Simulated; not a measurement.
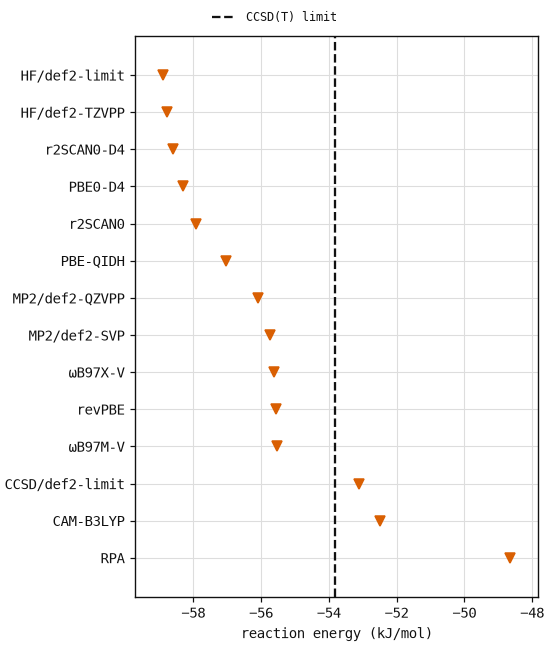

Electronic reaction energy of CH₆BFGe (FB[CH2][GeH3]) + SiNH₅S (N[SiH2]S) → GeSiNH₇S (N[SiH2][S][GeH3]) + CH₄BF (CBF) (SMILES in brackets) at several levels (functionals in def2-TZVPP unless a basis is named), isolated molecules at PBE0-D4 triple-zeta geometries, minima by their frequencies, no zero-point or thermal terms. The line is frozen-core CCSD(T) at the basis limit (MP2 extrapolated from triple and quadruple zeta, plus CCSD(T) less MP2 in a smaller set). PBE-QIDH and RPA hold a correlation term that converges slowly with the basis, so part of the distance to the limit is basis error. No dispersion term is added to r2SCAN0, PBE-QIDH, revPBE and CAM-B3LYP. The distance of MP2/def2-QZVPP and MP2/def2-SVP to the limit includes basis error.

What do zero-point energy and temperature add?

Answer. Zero-point change 4.9 kJ/mol; at 298.15 K and 1 bar the CCSD(T) limit plus thermal terms gives an enthalpy of reaction of −48.0 and a free energy of −51.4 kJ/mol (harmonic PBE0-D4 modes, ideal gas).

Which level comes closest to the line (CCSD(T) limit), and which misses most?

Answer. Closest CCSD/def2-limit (−53.1 kJ/mol), against −53.8 kJ/mol; farthest RPA (−48.6 kJ/mol).

Caveats: no scalar relativity up to krypton; outer-core shells are correlated without core-valence functions, which makes the correlated values less sure; one conformer of each flexible molecule.
